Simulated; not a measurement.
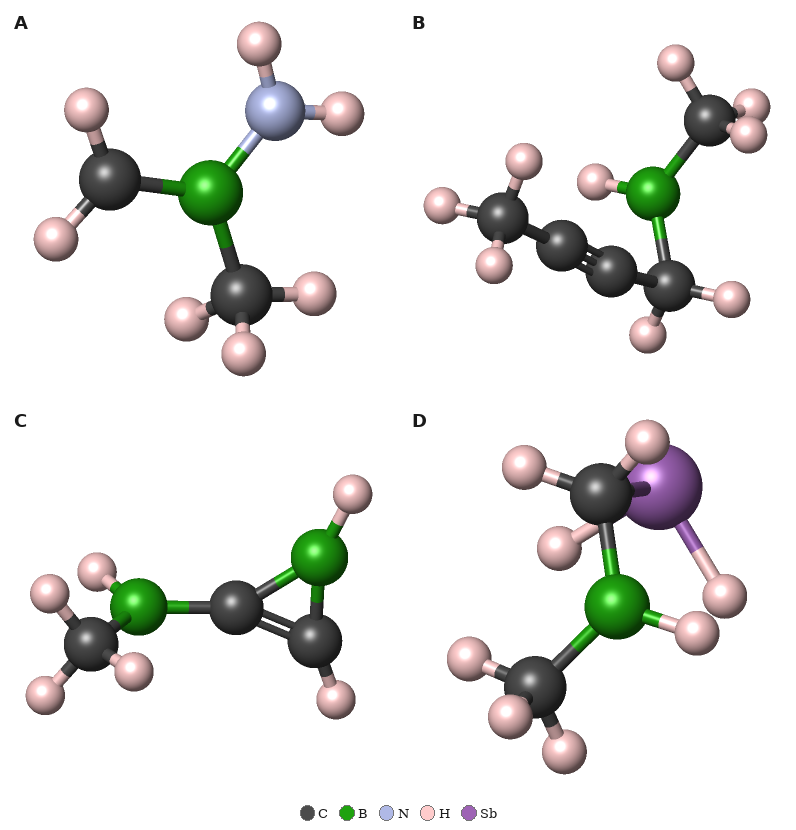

```sh
dft run in.yaml --threads 2 --pin off --events-out ev --progress --plain --max-ram 4352MiB
```

```yaml
crystal:
  periodic: [false, false, false]
  atoms:
    - {symbol: C, position_ang: [-1.145860, 0.774359, 1.197894]}
    - {symbol: B, position_ang: [-0.356009, 0.809231, -0.148838]}
    - {symbol: C, position_ang: [0.459621, -0.339253, -0.648801]}
    - {symbol: C, position_ang: [0.692929, -1.483411, -1.341057]}
    - {symbol: B, position_ang: [1.825449, -0.976828, -0.619783]}
    - {symbol: H, position_ang: [-0.834440, 1.603693, 1.842203]}
    - {symbol: H, position_ang: [-1.068755, -0.158033, 1.757952]}
    - {symbol: H, position_ang: [-2.204829, 0.964620, 0.982342]}
    - {symbol: H, position_ang: [-0.338455, 1.815478, -0.803574]}
    - {symbol: H, position_ang: [0.099493, -2.126936, -1.975077]}
    - {symbol: H, position_ang: [2.936453, -0.940020, -0.222664]}
basis:
  gaussian: {orbitals: def2-TZVPP}
hamiltonian: {xc: {name: BHLYP}, dispersion: d4}
output: {orbitals: {seedname: orbitals}}
```

Which picture belongs to the input above?

C. The file holds C3H6B2, `CBC1=CB1`.

Cost: 4 timed runs behind this (inputs of 11 to 15 atoms) took 3.3 to 46 s of wall time each, on 2 to 4 threads of various AMD EPYC, Arm Neoverse and Intel Xeon processors. The hosts were shared with other jobs. The program was a development build.
